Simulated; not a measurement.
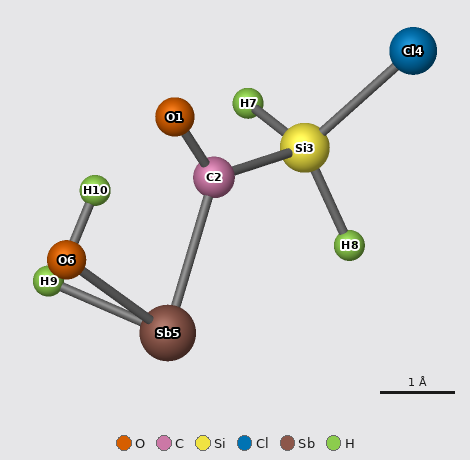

Fig. 1: The starting structure (ball-and-stick view, seen at a tilt; atoms are numbered from 1 in the order of the input). Sticks mark near contacts.

# Run report: CH$_{4}$ClO$_{2}$SbSi, molecular dynamics (part 1 of 3)

CH$_{4}$ClO$_{2}$SbSi, computed with RKS LDA/def2-SVP.

It belongs to a series of runs on one base structure; here: dynamics from the highest image of the converged band. Figures and captions count atoms from 1; the log counts them from 0 in places.

**Input**
```yaml
crystal:
  periodic: [false, false, false]
  atoms:
    - { symbol: O, position_ang: [-1.363207, 0.347722, -0.318435] }
    - { symbol: C, position_ang: [-0.272196, -0.043202, 0.068799] }
    - { symbol: Si, position_ang: [0.54317, 0.422257, 1.717503] }
    - { symbol: Cl, position_ang: [-0.751752, 0.270587, 3.306217] }
    - { symbol: Sb, position_ang: [0.811294, -1.356435, -1.35771] }
    - { symbol: O, position_ang: [-0.813535, -0.757076, -2.58554] }
    - { symbol: H, position_ang: [1.03961, 1.838325, 1.6122] }
    - { symbol: H, position_ang: [1.691864, -0.537389, 1.880527] }
    - { symbol: H, position_ang: [0.550558, 0.028317, -2.442404] }
    - { symbol: H, position_ang: [-1.352706, -0.264308, -1.878257] }
basis:
  gaussian: { orbitals: def2-SVP }
hamiltonian:
  xc: lda
md:
  timestep: 0.5
  n_steps: 191
  ensemble: nve
  temperature: 100.0
  initial_velocities: maxwell_boltzmann
  seed: 6988
```

Machine: 2 threads of Intel Xeon (Sapphire Rapids), 16 GiB of memory available, shared host.

Run as:
```bash
dft run input.yaml --threads 2 --pin off --max-ram 3072MiB --backend cpu --events-out ev --progress --plain --runs-dir out
```

**The program's output**
```
Engine: dft, x86_64-unknown-linux-gnu
Functional definition: SPW92
  exchange = slater_x
  correlation = pw_c
1383 factors; their error is unknown
mean field evaluation 1: about -31989.8474 eV, gradient 7.3e1 eV
mean field evaluation 2: about -31798.3678 eV, gradient 2.5e2 eV
mean field evaluation 4: about -31980.5302 eV, gradient 8.6e1 eV
mean field evaluation 8: about -32001.6106 eV, gradient 2.2e0 eV
mean field evaluation 16: about -32001.5601 eV, gradient 5.1e-3 eV
mean field -32001.56009964 eV, -1176.0356422254 hartree, gradient 3.5e-5 eV, S^2 0.000000; 0 other end points of the search recorded, 0 dependent functions left out
the calculation of the forces begins
reference -32001.56013383 eV, -1176.0356434819 hartree; 40, 40 occupied and 84, 84 virtual orbitals, 1383 factors
md step     0: t =     0.00 fs  T =   100.0 K  F+E_penalty+E_count = -32001.56009964 eV  E_kin = 0.103408 eV  conserved = -32001.45669164 eV  (32 SCF iters)
these checks for a lower state are left out or cut short: starts, cluster_reference, orbital_swaps, neighbouring_geometries, increment
1383 factors; their error is unknown
mean field -32001.55924454 eV, -1176.0356108008 hartree, gradient 1.3e-5 eV, S^2 0.000000; 0 other end points of the search recorded, 0 dependent functions left out
the calculation of the forces begins
reference -32001.55927869 eV, -1176.0356120560 hartree; 40, 40 occupied and 84, 84 virtual orbitals, 1383 factors
md step     1: t =     0.50 fs  T =    99.2 K  F+E_penalty+E_count = -32001.55924454 eV  E_kin = 0.102557 eV  conserved = -32001.45668762 eV  (34 SCF iters)
[... from here on the SCF iterations and repeated set-up lines of each step are left out, up to the last step ...]
md step     2: t =     1.00 fs  T =    96.8 K  F+E_penalty+E_count = -32001.55680331 eV  E_kin = 0.100127 eV  conserved = -32001.45667630 eV  (34 SCF iters)
md step     3: t =     1.50 fs  T =    93.1 K  F+E_penalty+E_count = -32001.55296649 eV  E_kin = 0.096308 eV  conserved = -32001.45665816 eV  (34 SCF iters)
md step     4: t =     2.00 fs  T =    88.4 K  F+E_penalty+E_count = -32001.54802340 eV  E_kin = 0.091387 eV  conserved = -32001.45663659 eV  (34 SCF iters)
md step     5: t =     2.50 fs  T =    82.9 K  F+E_penalty+E_count = -32001.54231681 eV  E_kin = 0.085702 eV  conserved = -32001.45661453 eV  (34 SCF iters)
md step     6: t =     3.00 fs  T =    77.0 K  F+E_penalty+E_count = -32001.53619786 eV  E_kin = 0.079603 eV  conserved = -32001.45659476 eV  (35 SCF iters)
md step     7: t =     3.50 fs  T =    71.0 K  F+E_penalty+E_count = -32001.52998423 eV  E_kin = 0.073406 eV  conserved = -32001.45657871 eV  (35 SCF iters)
md step     8: t =     4.00 fs  T =    65.1 K  F+E_penalty+E_count = -32001.52393188 eV  E_kin = 0.067364 eV  conserved = -32001.45656752 eV  (34 SCF iters)
md step     9: t =     4.50 fs  T =    59.6 K  F+E_penalty+E_count = -32001.51821971 eV  E_kin = 0.061659 eV  conserved = -32001.45656112 eV  (35 SCF iters)
md step    10: t =     5.00 fs  T =    54.5 K  F+E_penalty+E_count = -32001.51295115 eV  E_kin = 0.056393 eV  conserved = -32001.45655853 eV  (36 SCF iters)
md step    11: t =     5.50 fs  T =    49.9 K  F+E_penalty+E_count = -32001.50816952 eV  E_kin = 0.051611 eV  conserved = -32001.45655848 eV  (36 SCF iters)
md step    12: t =     6.00 fs  T =    45.8 K  F+E_penalty+E_count = -32001.50388100 eV  E_kin = 0.047322 eV  conserved = -32001.45655885 eV  (36 SCF iters)
md step    13: t =     6.50 fs  T =    42.1 K  F+E_penalty+E_count = -32001.50008223 eV  E_kin = 0.043524 eV  conserved = -32001.45655834 eV  (36 SCF iters)
md step    14: t =     7.00 fs  T =    38.9 K  F+E_penalty+E_count = -32001.49678075 eV  E_kin = 0.040225 eV  conserved = -32001.45655567 eV  (36 SCF iters)
md step    15: t =     7.50 fs  T =    36.2 K  F+E_penalty+E_count = -32001.49400893 eV  E_kin = 0.037456 eV  conserved = -32001.45655250 eV  (35 SCF iters)
md step    16: t =     8.00 fs  T =    34.1 K  F+E_penalty+E_count = -32001.49181782 eV  E_kin = 0.035268 eV  conserved = -32001.45654945 eV  (35 SCF iters)
md step    17: t =     8.50 fs  T =    32.6 K  F+E_penalty+E_count = -32001.49026371 eV  E_kin = 0.033717 eV  conserved = -32001.45654658 eV  (36 SCF iters)
md step    18: t =     9.00 fs  T =    31.8 K  F+E_penalty+E_count = -32001.48939056 eV  E_kin = 0.032845 eV  conserved = -32001.45654600 eV  (34 SCF iters)
md step    19: t =     9.50 fs  T =    31.6 K  F+E_penalty+E_count = -32001.48920790 eV  E_kin = 0.032660 eV  conserved = -32001.45654816 eV  (36 SCF iters)
md step    20: t =    10.00 fs  T =    32.0 K  F+E_penalty+E_count = -32001.48968268 eV  E_kin = 0.033130 eV  conserved = -32001.45655289 eV  (35 SCF iters)
md step    21: t =    10.50 fs  T =    33.1 K  F+E_penalty+E_count = -32001.49074277 eV  E_kin = 0.034184 eV  conserved = -32001.45655905 eV  (35 SCF iters)
md step    22: t =    11.00 fs  T =    34.6 K  F+E_penalty+E_count = -32001.49229322 eV  E_kin = 0.035728 eV  conserved = -32001.45656530 eV  (35 SCF iters)
md step    23: t =    11.50 fs  T =    36.4 K  F+E_penalty+E_count = -32001.49423784 eV  E_kin = 0.037668 eV  conserved = -32001.45657030 eV  (35 SCF iters)
md step    24: t =    12.00 fs  T =    38.6 K  F+E_penalty+E_count = -32001.49649949 eV  E_kin = 0.039926 eV  conserved = -32001.45657344 eV  (35 SCF iters)
md step    25: t =    12.50 fs  T =    41.1 K  F+E_penalty+E_count = -32001.49903116 eV  E_kin = 0.042457 eV  conserved = -32001.45657464 eV  (35 SCF iters)
md step    26: t =    13.00 fs  T =    43.8 K  F+E_penalty+E_count = -32001.50181612 eV  E_kin = 0.045242 eV  conserved = -32001.45657454 eV  (34 SCF iters)
md step    27: t =    13.50 fs  T =    46.7 K  F+E_penalty+E_count = -32001.50485737 eV  E_kin = 0.048283 eV  conserved = -32001.45657424 eV  (34 SCF iters)
md step    28: t =    14.00 fs  T =    49.9 K  F+E_penalty+E_count = -32001.50816107 eV  E_kin = 0.051586 eV  conserved = -32001.45657502 eV  (34 SCF iters)
md step    29: t =    14.50 fs  T =    53.3 K  F+E_penalty+E_count = -32001.51171803 eV  E_kin = 0.055142 eV  conserved = -32001.45657642 eV  (34 SCF iters)
md step    30: t =    15.00 fs  T =    57.0 K  F+E_penalty+E_count = -32001.51549646 eV  E_kin = 0.058917 eV  conserved = -32001.45657995 eV  (34 SCF iters)
md step    31: t =    15.50 fs  T =    60.8 K  F+E_penalty+E_count = -32001.51943667 eV  E_kin = 0.062852 eV  conserved = -32001.45658438 eV  (34 SCF iters)
md step    32: t =    16.00 fs  T =    64.7 K  F+E_penalty+E_count = -32001.52346536 eV  E_kin = 0.066877 eV  conserved = -32001.45658824 eV  (34 SCF iters)
md step    33: t =    16.50 fs  T =    68.6 K  F+E_penalty+E_count = -32001.52751952 eV  E_kin = 0.070929 eV  conserved = -32001.45659014 eV  (34 SCF iters)
md step    34: t =    17.00 fs  T =    72.5 K  F+E_penalty+E_count = -32001.53157512 eV  E_kin = 0.074988 eV  conserved = -32001.45658706 eV  (34 SCF iters)
md step    35: t =    17.50 fs  T =    76.5 K  F+E_penalty+E_count = -32001.53568019 eV  E_kin = 0.079102 eV  conserved = -32001.45657863 eV  (34 SCF iters)
md step    36: t =    18.00 fs  T =    80.7 K  F+E_penalty+E_count = -32001.53996944 eV  E_kin = 0.083404 eV  conserved = -32001.45656502 eV  (34 SCF iters)
md step    37: t =    18.50 fs  T =    85.2 K  F+E_penalty+E_count = -32001.54466112 eV  E_kin = 0.088113 eV  conserved = -32001.45654804 eV  (34 SCF iters)
md step    38: t =    19.00 fs  T =    90.4 K  F+E_penalty+E_count = -32001.55002826 eV  E_kin = 0.093498 eV  conserved = -32001.45653065 eV  (33 SCF iters)
md step    39: t =    19.50 fs  T =    96.5 K  F+E_penalty+E_count = -32001.55635264 eV  E_kin = 0.099837 eV  conserved = -32001.45651610 eV  (33 SCF iters)
md step    40: t =    20.00 fs  T =   103.8 K  F+E_penalty+E_count = -32001.56387672 eV  E_kin = 0.107371 eV  conserved = -32001.45650599 eV  (34 SCF iters)
md step    41: t =    20.50 fs  T =   112.4 K  F+E_penalty+E_count = -32001.57277602 eV  E_kin = 0.116276 eV  conserved = -32001.45650017 eV  (34 SCF iters)
md step    42: t =    21.00 fs  T =   122.5 K  F+E_penalty+E_count = -32001.58316225 eV  E_kin = 0.126666 eV  conserved = -32001.45649597 eV  (34 SCF iters)
md step    43: t =    21.50 fs  T =   134.1 K  F+E_penalty+E_count = -32001.59512083 eV  E_kin = 0.138630 eV  conserved = -32001.45649054 eV  (34 SCF iters)
md step    44: t =    22.00 fs  T =   147.3 K  F+E_penalty+E_count = -32001.60876284 eV  E_kin = 0.152282 eV  conserved = -32001.45648131 eV  (34 SCF iters)
md step    45: t =    22.50 fs  T =   162.3 K  F+E_penalty+E_count = -32001.62427060 eV  E_kin = 0.167805 eV  conserved = -32001.45646572 eV  (34 SCF iters)
md step    46: t =    23.00 fs  T =   179.4 K  F+E_penalty+E_count = -32001.64192186 eV  E_kin = 0.185477 eV  conserved = -32001.45644463 eV  (34 SCF iters)
md step    47: t =    23.50 fs  T =   198.9 K  F+E_penalty+E_count = -32001.66207658 eV  E_kin = 0.205655 eV  conserved = -32001.45642199 eV  (34 SCF iters)
md step    48: t =    24.00 fs  T =   221.2 K  F+E_penalty+E_count = -32001.68513058 eV  E_kin = 0.228729 eV  conserved = -32001.45640112 eV  (34 SCF iters)
md step    49: t =    24.50 fs  T =   246.7 K  F+E_penalty+E_count = -32001.71145766 eV  E_kin = 0.255072 eV  conserved = -32001.45638581 eV  (34 SCF iters)
md step    50: t =    25.00 fs  T =   275.6 K  F+E_penalty+E_count = -32001.74134954 eV  E_kin = 0.284971 eV  conserved = -32001.45637885 eV  (33 SCF iters)
md step    51: t =    25.50 fs  T =   308.1 K  F+E_penalty+E_count = -32001.77497228 eV  E_kin = 0.318591 eV  conserved = -32001.45638140 eV  (33 SCF iters)
md step    52: t =    26.00 fs  T =   344.2 K  F+E_penalty+E_count = -32001.81234826 eV  E_kin = 0.355955 eV  conserved = -32001.45639301 eV  (33 SCF iters)
md step    53: t =    26.50 fs  T =   383.9 K  F+E_penalty+E_count = -32001.85336513 eV  E_kin = 0.396953 eV  conserved = -32001.45641215 eV  (33 SCF iters)
md step    54: t =    27.00 fs  T =   426.8 K  F+E_penalty+E_count = -32001.89780324 eV  E_kin = 0.441367 eV  conserved = -32001.45643629 eV  (33 SCF iters)
md step    55: t =    27.50 fs  T =   472.8 K  F+E_penalty+E_count = -32001.94536926 eV  E_kin = 0.488905 eV  conserved = -32001.45646451 eV  (33 SCF iters)
md step    56: t =    28.00 fs  T =   521.4 K  F+E_penalty+E_count = -32001.99571419 eV  E_kin = 0.539217 eV  conserved = -32001.45649749 eV  (33 SCF iters)
md step    57: t =    28.50 fs  T =   572.4 K  F+E_penalty+E_count = -32002.04842685 eV  E_kin = 0.591889 eV  conserved = -32001.45653743 eV  (32 SCF iters)
md step    58: t =    29.00 fs  T =   625.1 K  F+E_penalty+E_count = -32002.10300203 eV  E_kin = 0.646414 eV  conserved = -32001.45658777 eV  (33 SCF iters)
md step    59: t =    29.50 fs  T =   679.0 K  F+E_penalty+E_count = -32002.15879199 eV  E_kin = 0.702140 eV  conserved = -32001.45665171 eV  (32 SCF iters)
md step    60: t =    30.00 fs  T =   733.2 K  F+E_penalty+E_count = -32002.21496417 eV  E_kin = 0.758236 eV  conserved = -32001.45672856 eV  (32 SCF iters)
md step    61: t =    30.50 fs  T =   786.9 K  F+E_penalty+E_count = -32002.27050363 eV  E_kin = 0.813688 eV  conserved = -32001.45681575 eV  (32 SCF iters)
md step    62: t =    31.00 fs  T =   838.8 K  F+E_penalty+E_count = -32002.32426315 eV  E_kin = 0.867356 eV  conserved = -32001.45690747 eV  (31 SCF iters)
md step    63: t =    31.50 fs  T =   887.8 K  F+E_penalty+E_count = -32002.37505225 eV  E_kin = 0.918057 eV  conserved = -32001.45699539 eV  (31 SCF iters)
md step    64: t =    32.00 fs  T =   932.9 K  F+E_penalty+E_count = -32002.42174691 eV  E_kin = 0.964674 eV  conserved = -32001.45707262 eV  (32 SCF iters)
md step    65: t =    32.50 fs  T =   973.1 K  F+E_penalty+E_count = -32002.46339028 eV  E_kin = 1.006256 eV  conserved = -32001.45713423 eV  (32 SCF iters)
md step    66: t =    33.00 fs  T =  1007.7 K  F+E_penalty+E_count = -32002.49925869 eV  E_kin = 1.042080 eV  conserved = -32001.45717917 eV  (32 SCF iters)
md step    67: t =    33.50 fs  T =  1036.4 K  F+E_penalty+E_count = -32002.52887790 eV  E_kin = 1.071670 eV  conserved = -32001.45720752 eV  (32 SCF iters)
md step    68: t =    34.00 fs  T =  1058.7 K  F+E_penalty+E_count = -32002.55200803 eV  E_kin = 1.094786 eV  conserved = -32001.45722163 eV  (32 SCF iters)
md step    69: t =    34.50 fs  T =  1074.7 K  F+E_penalty+E_count = -32002.56859907 eV  E_kin = 1.111374 eV  conserved = -32001.45722473 eV  (32 SCF iters)
md step    70: t =    35.00 fs  T =  1084.6 K  F+E_penalty+E_count = -32002.57873905 eV  E_kin = 1.121519 eV  conserved = -32001.45721961 eV  (31 SCF iters)
md step    71: t =    35.50 fs  T =  1088.3 K  F+E_penalty+E_count = -32002.58261414 eV  E_kin = 1.125406 eV  conserved = -32001.45720796 eV  (32 SCF iters)
md step    72: t =    36.00 fs  T =  1086.3 K  F+E_penalty+E_count = -32002.58048604 eV  E_kin = 1.123296 eV  conserved = -32001.45718989 eV  (32 SCF iters)
md step    73: t =    36.50 fs  T =  1078.8 K  F+E_penalty+E_count = -32002.57268974 eV  E_kin = 1.115525 eV  conserved = -32001.45716512 eV  (32 SCF iters)
md step    74: t =    37.00 fs  T =  1066.2 K  F+E_penalty+E_count = -32002.55964101 eV  E_kin = 1.102507 eV  conserved = -32001.45713376 eV  (32 SCF iters)
md step    75: t =    37.50 fs  T =  1049.0 K  F+E_penalty+E_count = -32002.54184088 eV  E_kin = 1.084745 eV  conserved = -32001.45709633 eV  (32 SCF iters)
md step    76: t =    38.00 fs  T =  1027.8 K  F+E_penalty+E_count = -32002.51986965 eV  E_kin = 1.062815 eV  conserved = -32001.45705455 eV  (32 SCF iters)
md step    77: t =    38.50 fs  T =  1003.2 K  F+E_penalty+E_count = -32002.49436345 eV  E_kin = 1.037352 eV  conserved = -32001.45701141 eV  (32 SCF iters)
md step    78: t =    39.00 fs  T =   975.7 K  F+E_penalty+E_count = -32002.46597167 eV  E_kin = 1.009001 eV  conserved = -32001.45697035 eV  (32 SCF iters)
md step    79: t =    39.50 fs  T =   946.1 K  F+E_penalty+E_count = -32002.43530289 eV  E_kin = 0.978368 eV  conserved = -32001.45693467 eV  (33 SCF iters)
md step    80: t =    40.00 fs  T =   914.8 K  F+E_penalty+E_count = -32002.40287589 eV  E_kin = 0.945970 eV  conserved = -32001.45690604 eV  (32 SCF iters)
md step    81: t =    40.50 fs  T =   882.1 K  F+E_penalty+E_count = -32002.36909381 eV  E_kin = 0.912209 eV  conserved = -32001.45688466 eV  (32 SCF iters)
md step    82: t =    41.00 fs  T =   848.5 K  F+E_penalty+E_count = -32002.33424259 eV  E_kin = 0.877373 eV  conserved = -32001.45686937 eV  (32 SCF iters)
md step    83: t =    41.50 fs  T =   813.9 K  F+E_penalty+E_count = -32002.29851108 eV  E_kin = 0.841653 eV  conserved = -32001.45685832 eV  (32 SCF iters)
md step    84: t =    42.00 fs  T =   778.6 K  F+E_penalty+E_count = -32002.26202335 eV  E_kin = 0.805174 eV  conserved = -32001.45684930 eV  (32 SCF iters)
md step    85: t =    42.50 fs  T =   742.7 K  F+E_penalty+E_count = -32002.22487124 eV  E_kin = 0.768030 eV  conserved = -32001.45684114 eV  (32 SCF iters)
md step    86: t =    43.00 fs  T =   706.2 K  F+E_penalty+E_count = -32002.18713249 eV  E_kin = 0.730299 eV  conserved = -32001.45683379 eV  (32 SCF iters)
```

Time and hardware: the LDA/def2-SVP dynamics run behind this (10 atoms in its input) took 7 min (wall time) on 2 threads of Intel Xeon Platinum 8488C (Sapphire Rapids). The machine was shared, and the program was a development build.
